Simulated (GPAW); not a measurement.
## STM contrast on 1T-NiI2 monolayer

What would a tunnelling microscope show on 1T-NiI2 monolayer?

Calculated with GPAW 26.7.0; GPAW, PAW setups; layer in a repeated cell with vacuum, relaxation of atoms and in-plane cell, in the first sound run; inputs show where later runs differ.

## 1. The structure

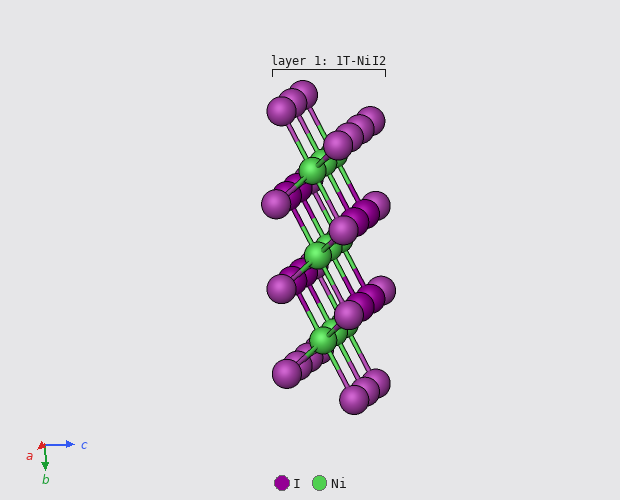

The starting structure, seen from the side, with the c axis across the page (iodine purple, nickel green). 2×2×1 cells are drawn. Some periodic images of atoms are drawn too.

The cell holds 3 atoms: 2 I and 1 Ni. Cell: a = 3.970 Å, b = 3.970 Å, c = 18.403 Å, α = 90.0°, β = 90.0°, γ = 120.0°. Vacuum lies along c.

As a file:

```cif
data_structure
_symmetry_space_group_name_H-M 'P 1'
_symmetry_Int_Tables_number 1
_cell_length_a 3.9700
_cell_length_b 3.9700
_cell_length_c 18.4034
_cell_angle_alpha 90.000
_cell_angle_beta 90.000
_cell_angle_gamma 120.000
_cell_volume 251.19
loop_
_atom_site_label
_atom_site_type_symbol
_atom_site_fract_x
_atom_site_fract_y
_atom_site_fract_z
_atom_site_occupancy
I1 I 0.66667 0.33333 0.43470 1
Ni2 Ni 0.00000 0.00000 0.50000 1
I3 I 0.33333 0.66667 0.56530 1
```

## 2. Relaxation

Forces are removed first; all later runs use this geometry.

Input file run.py:

```python
import json
import numpy as np
from ase import Atoms
from ase.filters import FrechetCellFilter
from ase.optimize import BFGS
from gpaw import GPAW, PW

slab = Atoms(
    ['I', 'Ni', 'I'],
    positions=[
        [1.98500, 1.14604, 8.00000],
        [0.00000, 0.00000, 9.20171],
        [-0.00000, 2.29208, 10.40342]],
    cell=[[3.97, 0.0, 0.0], [-1.985, 3.43812, 0.0], [0.0, 0.0, 18.4034]],
    pbc=[True, True, True],
    magmoms=[0.0, 2.0, 0.0])

slab.calc = GPAW(mode=PW(600), xc='PBE', kpts={'size': (9, 9, 1), 'gamma': True},
                 occupations={'name': 'fermi-dirac', 'width': 0.05}, nbands='160%',
                 convergence={'density': 1e-05}, maxiter=200,
                 symmetry={'tolerance': 1e-3}, txt='slab.txt')
result = {}
# The in-plane cell is free; stress needs a cell that repeats along all three vectors
path = []
opt = BFGS(FrechetCellFilter(slab, mask=[1, 1, 0, 0, 0, 1]), maxstep=0.2)
opt.attach(lambda: path.append((slab.get_potential_energy(), slab.positions.tolist(), slab.get_forces().tolist())))
result['relaxed'] = bool(opt.run(fmax=0.02, steps=45))
result['path'] = path
result['cell'] = slab.cell.tolist()
print('in-plane lattice', slab.cell.cellpar().round(4)[[0, 1, 5]])
energy = slab.get_potential_energy()
fermi = slab.calc.get_fermi_level()
v = slab.calc.get_electrostatic_potential().mean((0, 1)) - fermi
n = slab.calc.get_pseudo_density().mean((0, 1))
L = slab.cell[2, 2]
z = np.arange(len(v)) * L / len(v)
low, high = slab.positions[:, 2].min(), slab.positions[:, 2].max()
below, above = np.interp([low - 5.8, high + 5.8], z, v)
slopes = [np.interp(x, z, np.gradient(v, z)) for x in (low - 5.8, high + 5.8)]
eps = np.array([[slab.calc.get_eigenvalues(k, s) for k in range(len(slab.calc.get_ibz_k_points()))]
                for s in range(slab.calc.get_number_of_spins())]) - fermi
top, bottom = eps[eps < 0].max(), eps[eps > 0].min()
dipole = slab.get_dipole_moment()[2]
print(f'energy {energy:.4f} eV, Fermi level {fermi:.4f} eV, dipole {dipole:.5f} e A')
print(f'potential 5.8 A off the faces, from the Fermi level: lower {below:.4f} eV, upper {above:.4f} eV')
print(f'slope of the potential there: lower {slopes[0]:.5f}, upper {slopes[1]:.5f} eV/A')
print(f'nearest levels on the mesh: {top:.4f} and {bottom:.4f} eV')
print('magnetic moment', round(slab.get_magnetic_moment(), 3))
result.update(energy=energy, fermi=fermi, dipole=dipole, below=below, above=above, slopes=slopes, edges=[top, bottom],
              z=z.tolist(), v=v.tolist(), n=n.tolist(), positions=slab.positions.tolist(),
              forces=slab.get_forces(apply_constraint=False).tolist(), moments=slab.get_magnetic_moments().tolist())
json.dump(result, open('result.json', 'w'))
```

Command:

```bash
> OMP_NUM_THREADS=1 OPENBLAS_NUM_THREADS=1 python run.py
```

The program printed:

```text
Step          Energy          fmax
BFGS:    0       -9.790235        2.903780
BFGS:    1      -10.063413        2.267534
BFGS:    2      -10.503655        0.696376
BFGS:    3      -10.543665        0.340281
BFGS:    4      -10.555611        0.419755
BFGS:    5      -10.567088        0.434129
BFGS:    6      -10.585725        0.357664
BFGS:    7      -10.600206        0.184712
BFGS:    8      -10.606041        0.073689
BFGS:    9      -10.606863        0.009214
in-plane lattice [  3.9699   3.9699 120.    ]
energy -10.6065 eV, Fermi level -1.6484 eV, dipole 0.00041 e A
potential 5.8 A off the faces, from the Fermi level: lower 5.0838 eV, upper 5.0832 eV
slope of the potential there: lower 0.00013, upper 0.00021 eV/A
nearest levels on the mesh: -0.1809 and 0.2484 eV
magnetic moment 1.997
```

The job ended after 20 min (1 thread of Intel Xeon 6975P-C (Granite Rapids), shared host; peak memory 0.79 GiB).

Numbers from this step:

* dipole along the normal: 4.08e-4 e·Å
* levels nearest the Fermi level on the mesh: -0.1809, 0.2484 eV from the Fermi level
* site moments: 0.1983, 1.287, 0.1983 μB
* sum of the site moments: 1.684 μB

Electrostatic potential energy of an electron (without an applied field's), less the Fermi level, planar mean against z:

```csv
z (Å),"electrostatic potential energy of an electron (without an applied field's), less the Fermi level, planar mean (eV)"
0,5.08
2,5.08
4,5.08
6,4.66
8,-11.8
10,-3.95
12,3.73
14,5.08
16,5.08
18,5.08
```

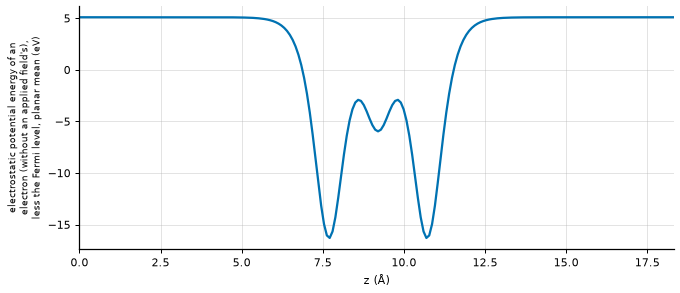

Electrostatic potential energy of an electron (without an applied field's), less the Fermi level, planar mean, plotted against z.

The pseudo valence density, planar mean oscillates, so the rows of the table below give means over windows of 1 Å about each position, cut where the curve ends. Its maxima inside the range that stand out by 2 % of the span (Å: e/Å³): 7.2: 0.280, 9.3: 1.50, 11.2: 0.280. Its minima: 7.7: 0.142, 10.7: 0.142.

The pseudo valence density, planar mean by z; means over each step:

```csv
z (Å),"pseudo valence density, planar mean (e/Å³)"
4,8.5e-5
5,0.00155
6,0.0277
7,0.201
8,0.259
9,0.993
10,0.416
11,0.214
12,0.0809
13,0.00503
14,2.7e-4
15,1.5e-5
```

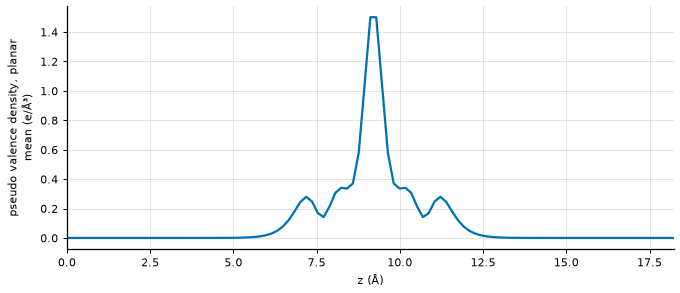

Pseudo valence density, planar mean against z.

Site moment by atom:

```csv
atom,site moment (μB)
I1,0.20
Ni2,1.29
I3,0.20
```

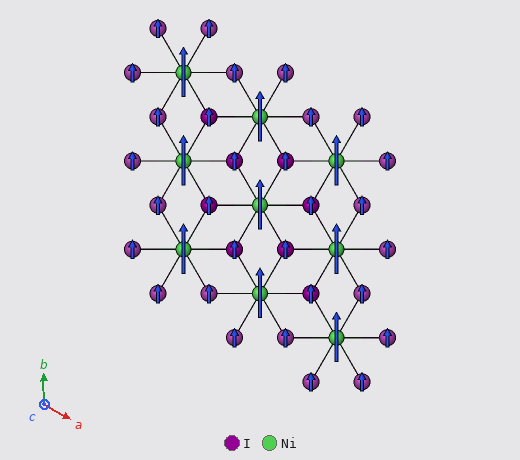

Site moment as arrows, the longest 1.29 μB. Up and down stand for the sign. Arrows give size and sign along the axis of quantisation, drawn up and down the page. Each arrow also spans its atom, so small moments look longer than they are. 2×2×1 cells are drawn. Some periodic images of atoms are drawn too.

The relaxation lowered the energy of the cell by 0.819 eV (energies extrapolated to zero smearing; the optimiser's log prints free energies). The largest force left on a free atom is 0.0092 eV/Å.

## 3. Plane waves, PBE

The work function is the vacuum plateau of the electrostatic potential less the Fermi level; a dipole layer lets the two faces have plateaus of their own.

This step: GPAW, PAW setups; slab in vacuum (GPAW 26.7.0).

The cell differs from the one that the last finished run ended in (c 18.403 → 19.033 Å).

Input file run.py:

```python
import json
import numpy as np
from ase import Atoms
from ase.dft.stm import STM
from gpaw import GPAW, PW

slab = Atoms(
    ['I', 'Ni', 'I'],
    positions=[
        [1.98494, 1.14601, 8.00000],
        [-0.00000, 0.00000, 9.51644],
        [0.00000, 2.29201, 11.03289]],
    cell=[[3.96988, -0.0, 0.0], [-1.98494, 3.43802, 0.0], [0.0, 0.0, 19.0329]],
    pbc=[True, True, False],
    magmoms=[0.0, 2.0, 0.0])

slab.calc = GPAW(mode=PW(400), xc='PBE', kpts={'size': (9, 9, 1), 'gamma': True},
                 occupations={'name': 'fermi-dirac', 'width': 0.05}, nbands='160%',
                 convergence={'density': 1e-05}, maxiter=200,
                 poissonsolver={'dipolelayer': 'xy'},
                 symmetry={'tolerance': 1e-3}, txt='slab.txt')
result = {}
energy = slab.get_potential_energy()
fermi = slab.calc.get_fermi_level()
v = slab.calc.get_electrostatic_potential().mean((0, 1)) - fermi
n = slab.calc.get_pseudo_density().mean((0, 1))
L = slab.cell[2, 2]
z = np.arange(len(v)) * L / len(v)
low, high = slab.positions[:, 2].min(), slab.positions[:, 2].max()
below, above = np.interp([low - 5.8, high + 5.8], z, v)
slopes = [np.interp(x, z, np.gradient(v, z)) for x in (low - 5.8, high + 5.8)]
eps = np.array([[slab.calc.get_eigenvalues(k, s) for k in range(len(slab.calc.get_ibz_k_points()))]
                for s in range(slab.calc.get_number_of_spins())]) - fermi
top, bottom = eps[eps < 0].max(), eps[eps > 0].min()
dipole = slab.get_dipole_moment()[2]
print(f'energy {energy:.4f} eV, Fermi level {fermi:.4f} eV, dipole {dipole:.5f} e A')
print(f'potential 5.8 A off the faces, from the Fermi level: lower {below:.4f} eV, upper {above:.4f} eV')
print(f'slope of the potential there: lower {slopes[0]:.5f}, upper {slopes[1]:.5f} eV/A')
print(f'nearest levels on the mesh: {top:.4f} and {bottom:.4f} eV')
print('magnetic moment', round(slab.get_magnetic_moment(), 3))
result.update(energy=energy, fermi=fermi, dipole=dipole, below=below, above=above, slopes=slopes, edges=[top, bottom],
              z=z.tolist(), v=v.tolist(), n=n.tolist(), positions=slab.positions.tolist(),
              forces=slab.get_forces(apply_constraint=False).tolist(), moments=slab.get_magnetic_moments().tolist())

# Images need the states of the whole zone, up to time reversal
slab.calc = slab.calc.fixed_density(symmetry={'point_group': False}, txt='states.txt', nbands='220%',
                                    convergence={'bands': 'CBM+0.8'})
stm = STM(slab)
result['stm'] = []
for bias in [-0.5, 0.5]:
    height = high + 3.0
    current = stm.get_averaged_current(bias, height)
    x, y, h = stm.scan(bias, current)
    i, f = divmod(height / L * stm.ldos.shape[2], 1)
    I = abs((1 - f) * stm.ldos[:, :, int(i)] + f * stm.ldos[:, :, int(i) + 1])
    print(f'bias {bias} V: mean current at 3.0 A {current:.4e}, corrugation {np.ptp(h):.4f} A')
    result['stm'].append(dict(bias=bias, current=current, h=(h - high).tolist(), I=I.tolist()))
json.dump(result, open('result.json', 'w'))
```

The program printed:

```text
energy -10.5635 eV, Fermi level -1.7600 eV, dipole 0.00001 e A
potential 5.8 A off the faces, from the Fermi level: lower 5.0808 eV, upper 5.0827 eV
slope of the potential there: lower -0.00005, upper 0.00005 eV/A
nearest levels on the mesh: -0.1812 and 0.2487 eV
magnetic moment 1.997
bias -0.5 V: mean current at 3.0 A 1.0592e-06, corrugation 14.1611 A
bias 0.5 V: mean current at 3.0 A 4.7808e-05, corrugation 0.3275 A
```

Elapsed: 3.6 min, on 1 thread; peak memory 0.57 GiB.

This step gave:

| Item | Value |
| --- | --- |
| dipole along the normal | 7.91e-6 e·Å |
| levels nearest the Fermi level on the mesh | -0.1812, 0.2487 eV from the Fermi level |
| upper work function | 5.083 eV |
| lower work function | 5.081 eV |
| site moments | 0.1982, 1.287, 0.1982 μB |
| corrugation 0.5 | 0.3275 Å |
| upper ionisation energy | 5.264 eV |

Table of electrostatic potential energy of an electron (without an applied field's), less the Fermi level, planar mean by z:

```csv
z (Å),"electrostatic potential energy of an electron (without an applied field's), less the Fermi level, planar mean (eV)"
0,5.08
1,5.08
2,5.08
3,5.08
4,5.08
5,5.07
6,4.91
7,2.02
8,-16.2
9,-3.08
10,-3.24
11,-16.3
12,1.71
13,4.90
14,5.07
15,5.08
16,5.08
17,5.08
18,5.08
```

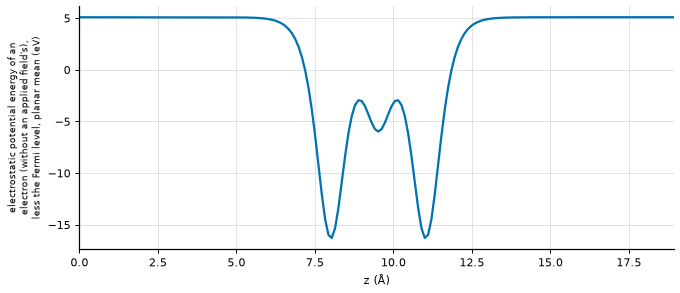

Electrostatic potential energy of an electron (without an applied field's), less the Fermi level, planar mean, plotted against z.

The pseudo valence density, planar mean oscillates, so the rows of the table below give means over windows of 2 Å about each position, cut where the curve ends. Its maxima inside the range that stand out by 2 % of the span (Å: e/Å³): 7.6: 0.268, 9.5: 1.58, 11.4: 0.268. Its minima: 8.0: 0.144, 11.0: 0.144.

The pseudo valence density, planar mean by z; means over each step:

```csv
z (Å),"pseudo valence density, planar mean (e/Å³)"
4,7.8e-5
6,0.0247
8,0.260
10,0.681
12,0.132
14,0.00159
16,4.8e-6
```

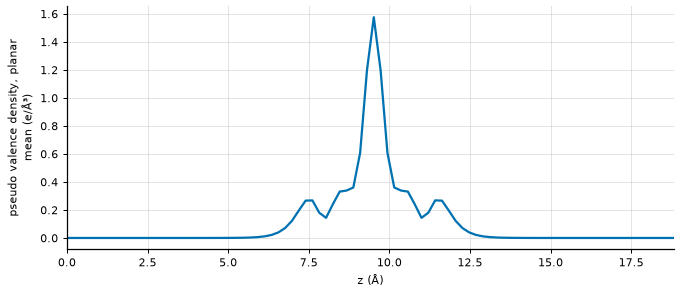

Pseudo valence density, planar mean, plotted against z.

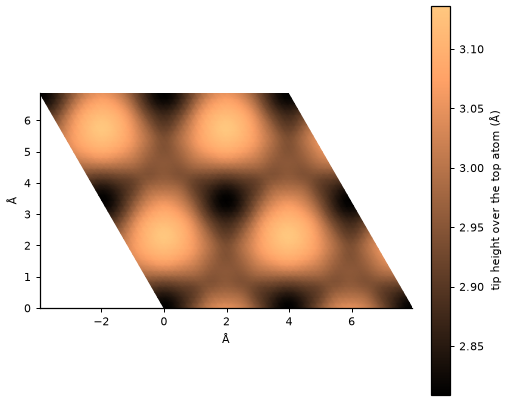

Tip height over the top atom over a1 and a2. Sample bias 0.5 V, constant current at the mean current 3.0 Å over the top atom. The cell is repeated, with its origin at the lower left corner.

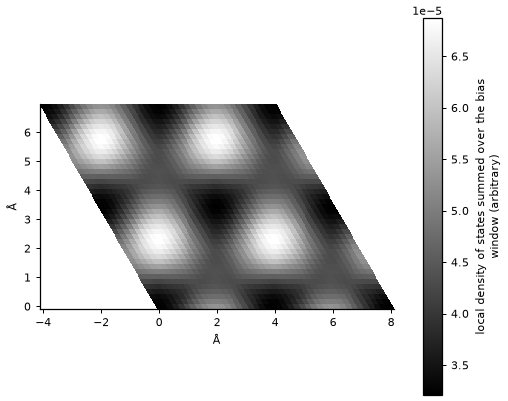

Local density of states summed over the bias window over a1 and a2. Sample bias 0.5 V, constant height 3.0 Å over the top atom. The cell is repeated, with its origin at the lower left corner.

The layer is gapped, so the Fermi level lies somewhere inside the gap, set by smearing and numerics, and these work functions are no property of the material; the band edges below the vacuum level are. The potential is flat to 4.7e-5 eV/Å where it is read, so the vacuum is wide enough. At -0.5 V the search found no usable constant-current contour near the set height, so the printed corrugation is no image; it is left out.

## 4. A changed run

One more run, with changed settings.

run.py: that of step 3 with these lines changed.

```diff
@@ -3,4 +3,4 @@
 from ase import Atoms
-from ase.dft.stm import STM
 from gpaw import GPAW, PW
+from gpaw.external import ConstantElectricField
 
@@ -18,4 +18,5 @@
                  occupations={'name': 'fermi-dirac', 'width': 0.05}, nbands='160%',
-                 convergence={'density': 1e-05}, maxiter=200,
+                 convergence={'density': 1e-05}, maxiter=50,
                  poissonsolver={'dipolelayer': 'xy'},
+                 external=ConstantElectricField(3.0, [0, 0, 1]),
                  symmetry={'tolerance': 1e-3}, txt='slab.txt')
@@ -43,16 +44,2 @@
               forces=slab.get_forces(apply_constraint=False).tolist(), moments=slab.get_magnetic_moments().tolist())
-
-# Images need the states of the whole zone, up to time reversal
-slab.calc = slab.calc.fixed_density(symmetry={'point_group': False}, txt='states.txt', nbands='220%',
-                                    convergence={'bands': 'CBM+0.8'})
-stm = STM(slab)
-result['stm'] = []
-for bias in [-0.5, 0.5]:
-    height = high + 3.0
-    current = stm.get_averaged_current(bias, height)
-    x, y, h = stm.scan(bias, current)
-    i, f = divmod(height / L * stm.ldos.shape[2], 1)
-    I = abs((1 - f) * stm.ldos[:, :, int(i)] + f * stm.ldos[:, :, int(i) + 1])
-    print(f'bias {bias} V: mean current at 3.0 A {current:.4e}, corrugation {np.ptp(h):.4f} A')
-    result['stm'].append(dict(bias=bias, current=current, h=(h - high).tolist(), I=I.tolist()))
 json.dump(result, open('result.json', 'w'))
```

The program printed:

```text
energy -13.2522 eV, Fermi level -4.9763 eV, dipole 2.11798 e A
potential 5.8 A off the faces, from the Fermi level: lower 24.1141 eV, upper -2.1075 eV
slope of the potential there: lower -1.90401, upper 0.03697 eV/A
nearest levels on the mesh: -0.0371 and 0.0137 eV
magnetic moment 1.818
```

Wall time 8.1 min (1 thread); peak memory 0.41 GiB.

The run finished. A setting was moved off its sound value on purpose, so it serves as a test and not as the result.

The fault put into the input: a field far too strong (field = 3.0).

The two runs compared:

```csv
quantity,this run,sound run,difference
dipole along the normal (e·Å),2.1180,7.912e-6,2.12
sum of the site moments (μB),1.5380,1.6839,-0.146
```

One result that differs is the dipole along the normal, 2.12 e·Å against 7.9e-6 e·Å.

## 5. Outcome

| Property | Result |
| --- | --- |
| work function, both faces (Fermi level placed in the gap by the smearing) | 5.08 eV |
| ionisation energy from the upper face (highest filled level on the mesh) | 5.26 eV |
| electron affinity from the upper face (lowest empty Kohn-Sham level on the mesh) | 4.83 eV |
| dipole along the normal | 7.9e-6 e Å, near the numerical noise |
| corrugation at 0.5 V | 0.328 Å |

What this shows: At 0.5 V the tip height varies by 0.33 Å over the cell. Negative sample bias images filled states, positive bias empty ones. The levels nearest the Fermi level on the mesh lie 0.430 eV apart, so the slab is gapped there: the smearing puts the Fermi level inside the gap, and from either face the ionisation energy is the work function plus 0.18 eV. Both are Kohn-Sham levels on the mesh, and semilocal gaps are too small, so the affinity tends to come out too large and the ionisation energy too small. The images are of Tersoff-Hamann type: an s-wave tip, no tip-sample forces, heights closer than in a microscope. With elements this heavy, spin-orbit coupling can move band edges by tenths of an eV. Biases count from a Fermi level whose place in the gap is arbitrary, so only their reach past the band edges has a meaning. One magnetic start was tried; another order may lie lower. The layer's cell and atoms come from the relaxation; spin-orbit coupling and temperature are left out.

[Logs are printed without paths, hosts, clocks, repeated set-up lines and the standing remarks that a program may print on its own settings, such as how far it seeks lower states.]

[Hosts, paths, dates, database ids (printed as entryN), source tags and the programs' standing remarks are cut or masked in the printed files.]
